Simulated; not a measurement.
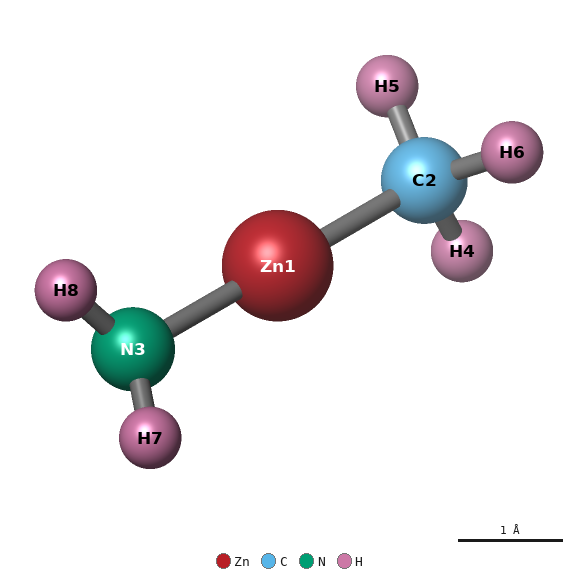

Numbered structure. The geometry was computed by an optimisation with PBE0-D4/def2-TZVP.

Give the bond lengths.

| bond | length (Å) |
| --- | --- |
| Zn1–C2 | 1.927 |
| Zn1–N3 | 1.822 |
| C2–H4 | 1.093 |
| C2–H5 | 1.093 |
| C2–H6 | 1.092 |
| N3–H7 | 1.010 |
| N3–H8 | 1.010 |

Cost: a run of the PBE0-D4/def2-TZVP relaxation behind this (8 atoms in its input) needed 8.5 s of wall time on 4 threads of Arm Neoverse V2. The host was shared, and the program was a development build.
